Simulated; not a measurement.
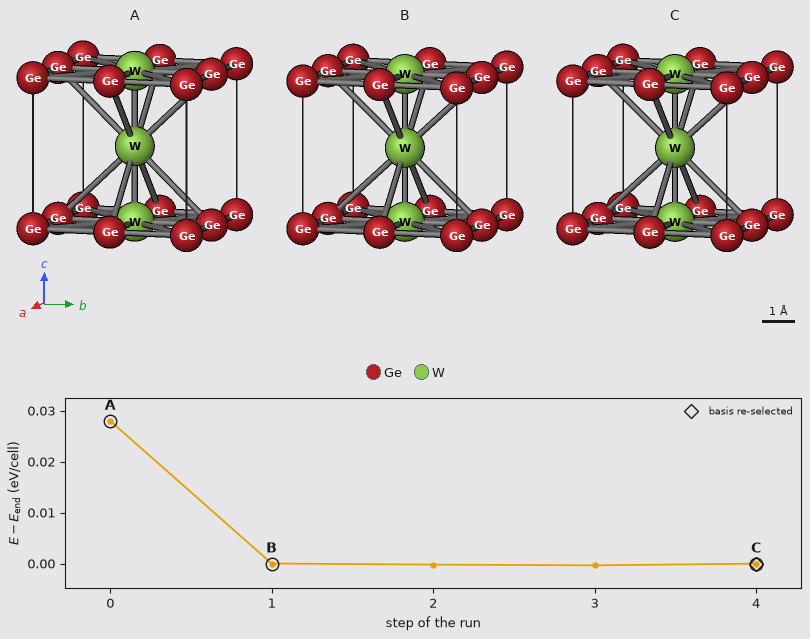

Frames of a relaxation of crystalline Ge₃W₂ (a generated structure, set up in P4/mmm), marked on the history of the run. A ball-and-stick model of the cell of the calculation, seen slightly off an axis.

Method: DFT PBE, scalar-relativistic, plane waves, PAW.

Input file:
```yaml
crystal:
  lattice:
    - [5.1698849069, 0.0, 0.0]
    - [0.0, 5.1698849069, 0.0]
    - [0.0, 0.0, 4.8787271157]
  atoms:
    - { symbol: Ge, position: [0.0, 0.5, 0.0] }
    - { symbol: Ge, position: [0.5, 0.0, 0.0] }
    - { symbol: Ge, position: [0.0, 0.0, 0.0] }
    - { symbol: W, position: [0.5, 0.5, 0.5] }
    - { symbol: W, position: [0.5, 0.5, 0.0] }
basis:
  ecutwfc: 420
kpoints:
  mp_grid: { grid: [8, 8, 8] }
hamiltonian:
  xc: pbe
scf:
  occupations: { method: gaussian, width: 0.1 }
output:
  forces: true
  stress: true
  eigenvalues: true
relax:
  adjacent_minimum: "off"
  f_tol: 0.01
  max_steps: 80
  cell: { stress_tol: 0.05 }
```

Command:
```bash
dft run input.yaml --threads 1 --pin off --max-ram 2560MiB --backend cpu --events-out ev --progress --plain --runs-dir out
```

What happens along the run?

Over 3 accepted moves (4 points after the start) the energy falls by 28.0 meV per cell of the calculation. All forces vanish by symmetry, so only the cell relaxes. The pressure goes from −0.81 to 0.00 GPa. The SCF was repeated once at an unchanged geometry on a basis and grid sized afresh for the cell, which shifted the energy by 0.3 meV per cell of the calculation at most. No atom moves by more than 0.005 Å relative to the cell. Cell: a = b 5.170 → 5.189 Å (+0.4 %), c 4.879 → 4.775 Å (−2.1 %). Volume −1.4 %. Near-neighbour distances that change, for instance: W4–W5 2.439 → 2.387 Å, Ge1–W4 3.554 → 3.526 Å, Ge3–W5 3.656 → 3.669 Å, Ge1–Ge3 2.585 → 2.595 Å. The space group stays P4/mmm (No. 123). Energy changes below include the shifts from bases selected anew. From step 0 to 1: volume −1.7 %, energy −28.0 meV per cell of the calculation. From step 1 to 4: volume +0.4 %, energy 0.0 meV per cell of the calculation.

```csv
step,"E − E(0), meV/atom","pressure, GPa","volume, Å³/atom",note
0,0.00,-0.81,26.079,
1,-5.60,0.27,25.624,
2,-5.64,-0.12,25.759,
3,-5.67,0.00,25.717,
4,-5.60,0.00,25.717,"same geometry, new basis"
```

Time and hardware: the PBE cell relaxation behind this (5 atoms in its input) took 1.8 min on one thread of Intel Xeon Platinum 8488C (Sapphire Rapids), with a peak memory of 0.66 GiB. The host was shared with other jobs. The program was a development build.
